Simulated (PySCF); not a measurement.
Single-point calculation of CmN$_{2}$H$_{6}$ (charge +3)

System: CmN$_{2}$H$_{6}$, charge +3, multiplicity 8.
Method: UKS PBE0, Cm Stuttgart RSC 1997 with ECP60, N def2-SVP, H def2-SVP; non-relativistic Hamiltonian with a scalar-relativistic core potential; density fitting (PySCF 2.14.0).

It belongs to a series of runs on one base structure; here: grid = [30, 86].

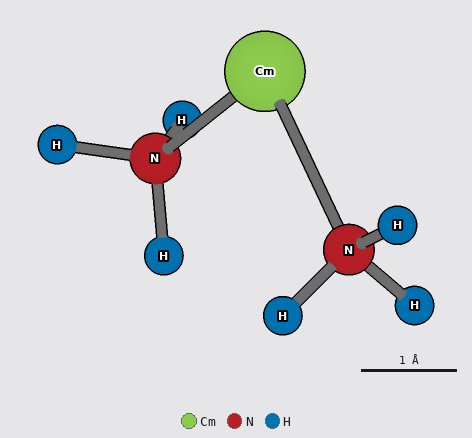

*The structure as given in the input (ball-and-stick view, seen at a tilt). Sticks mark near contacts.*

## Input file
```python
mol = gto.M(atom='''
Cm     1.11743     0.69691     0.00044
N     -0.02013    -0.19575     1.91487
H      0.35946     0.13378     2.82579
H     -1.03242     0.02970     1.99245
H     -0.00086    -1.23028     2.01904
N     -0.01664    -0.19661    -1.91403
H      0.60420    -0.66764    -2.60433
H     -0.75068    -0.91039    -1.73634
H     -0.51289     0.50751    -2.49789''',
    basis={'Cm': 'Stuttgart RSC 1997', 'N': 'def2-SVP', 'H': 'def2-SVP'},
    ecp={'Cm': 'Stuttgart RSC 1997'},
    charge=3, spin=7)
mf = dft.UKS(mol, xc='PBE0')
mf.grids.atom_grid = (30, 86)  # f atoms: at least (60, 302), unpruned
mf = mf.density_fit()  # Cm AutoAux, N def2-universal-JKFIT, H def2-universal-JKFIT
mf.conv_tol = 1e-08; mf.max_cycle = 55
mf.kernel(dm0)
```

The script is an equivalent of the set-up of the self-consistent field. The run itself was carried out by a driver, which started from the orbitals of the step before it where there was one and computed the further properties.

Launch command:
```bash
OMP_NUM_THREADS=4 python <driver script>
```

## Output
```
init E= -750.230465152913
  HOMO = -1.05457705894  LUMO = -0.934659124072  gap/eV = 3.26313
cycle= 1 E= -750.634798516586  delta_E= -0.404  |g|= 0.534  |ddm|= 3.45
  HOMO = -0.841873899757  LUMO = -0.573266834518  gap/eV = 7.30917
cycle= 2 E= -750.665843957617  delta_E= -0.031  |g|= 0.579  |ddm|= 2.15
  HOMO = -0.947076627106  LUMO = -0.689265517718  gap/eV = 7.01540
cycle= 3 E= -750.775331967666  delta_E= -0.109  |g|= 0.0823  |ddm|= 1.65
  HOMO = -0.945955965481  LUMO = -0.706671797899  gap/eV = 6.51125
cycle= 4 E= -750.777681939671  delta_E= -0.00235  |g|= 0.0158  |ddm|= 0.509
  HOMO = -0.948798708403  LUMO = -0.703286073311  gap/eV = 6.68074
cycle= 5 E= -750.777731861169  delta_E= -4.99e-05  |g|= 0.00975  |ddm|= 0.067
  HOMO = -0.948315389134  LUMO = -0.705761042709  gap/eV = 6.60024
cycle= 6 E= -750.777762647409  delta_E= -3.08e-05  |g|= 0.00106  |ddm|= 0.0299
  HOMO = -0.948491528322  LUMO = -0.705522978353  gap/eV = 6.61151
cycle= 7 E= -750.777763274018  delta_E= -6.27e-07  |g|= 0.00038  |ddm|= 0.00204
  HOMO = -0.948528225203  LUMO = -0.70553669901  gap/eV = 6.61214
cycle= 8 E= -750.777763361621  delta_E= -8.76e-08  |g|= 0.000131  |ddm|= 0.000989
  HOMO = -0.948547500518  LUMO = -0.705576123801  gap/eV = 6.61159
cycle= 9 E= -750.777763377758  delta_E= -1.61e-08  |g|= 3.03e-05  |ddm|= 0.000531
  HOMO = -0.948551364025  LUMO = -0.705571780616  gap/eV = 6.61181
cycle= 10 E= -750.777763378762  delta_E= -1e-09  |g|= 6.43e-06  |ddm|= 0.000148
  HOMO = -0.948552386058  LUMO = -0.70556975927  gap/eV = 6.61189
```

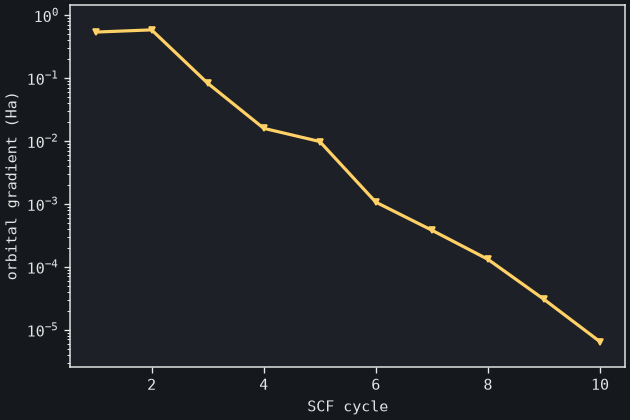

*Convergence of the self-consistent field: orbital gradient against the SCF cycle.*

The residual falls almost steadily, with no more than small rises.

```
Extra cycle  E= -750.777763378788  delta_E= -2.61e-11  |g|= 6.2e-06  |ddm|= 2.26e-05
converged SCF energy = -750.777763378788  <S^2> = 15.759144  2S+1 = 8.0022857
```

## Key numbers

```csv
quantity,value
outcome,converged
total energy,−750.777763 hartree
⟨S²⟩,15.759
largest force (length of the vector),0.084 eV/Å
hardware,"4 threads of Intel Xeon (Granite Rapids), 32 GiB of memory available, shared host"
wall time,6.7 s (CPU time 27 s)
peak memory,2.9 GiB
```

Settings noted for this run: grid = [30, 86]. These settings are looser than, or depart from, a standard set-up, so the numbers are not reference values for this system.
